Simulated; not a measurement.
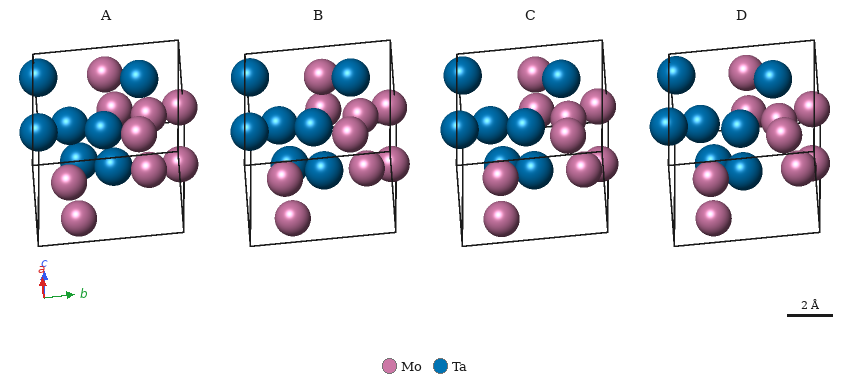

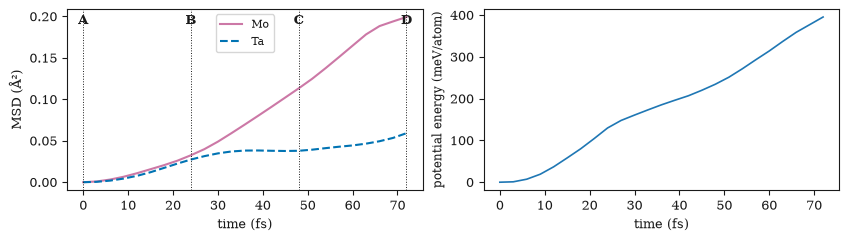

First-principles dynamics of an amorphous cell of composition Ta$_{7}$Mo$_{9}$ (16 atoms in the cell), 72 fs long. Frames (A at 0 fs, B at 24 fs, C at 48 fs, D at 72 fs) and the history of the run. Style: spheres-only. Shown: the simulation cell, from a free direction.

Method: DFT PBE, scalar-relativistic, plane waves, PAW. Run with plane-wave cutoff 320 eV; k-point mesh 1 × 1 × 1; Fermi-Dirac smearing 0.384 eV; volume 0.96 times that of the reference cell; set temperature 4450 K; time step 3 fs.

Describe the run.

Answer. Root-mean-square distances from the starting positions over the second half, with the common drift of all atoms taken out: Mo 0.37 Å, Ta 0.21 Å. The run lasts only 72 fs, too short to tell vibration from diffusion. The mean temperature in the second half is 3476 K (standard deviation 307 K). The potential energy still changes at the end, so equilibrium isn't shown. The potential energy in the second half lies on average 280 meV per atom above the first frame. The mean pressure there is 24.0 GPa.

Limits of the set-up: the k-point mesh may be coarse for a cell with partly filled bands; the cutoff lies below the recommended one; the periodic images lie only 6.3 Å apart, so the values are limited by the cell's size.

Cost: the PBE dynamics run behind this (16 atoms in its input) took 43 s of wall time on 2 threads of Arm Neoverse V1, with a peak memory of 0.43 GiB. Command: `dft run input.yaml --threads 2 --pin off --max-ram 5120MiB --backend cpu --events-out ev --progress --plain --runs-dir out`. The host was shared, and the program was a development build.
